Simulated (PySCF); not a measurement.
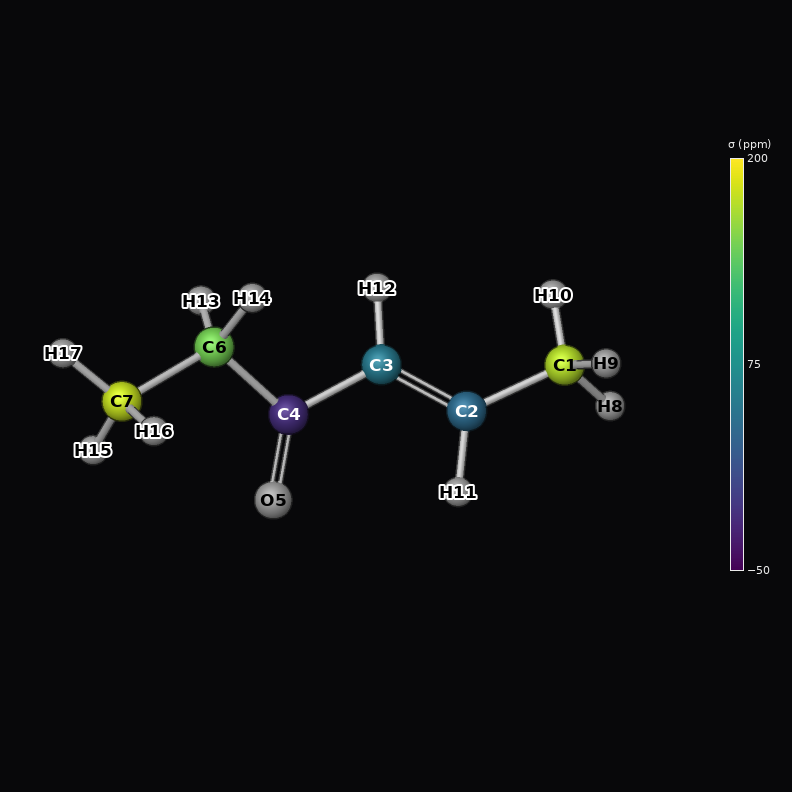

Atoms are coloured by their isotropic NMR shieldings (C only, the others grey). Geometry: a frame of a GFN2-xTB molecular-dynamics simulation, not a minimum. Level of theory: GIAO PBE0/pcSseg-1 NMR shielding, non-relativistic, gas phase (PySCF 2.14.0).

Give the isotropic NMR shieldings of the C atoms atom by atom.

| atom | σ (ppm) |
| --- | --- |
| C1 | 171.9 |
| C2 | 37.5 |
| C3 | 51.9 |
| C4 | −16.0 |
| C6 | 147.5 |
| C7 | 178.4 |

Timing: the PBE0/pcSseg-1 NMR shielding run behind this (17 atoms in its input) took 51 s (wall time) on one thread (processor not recorded).
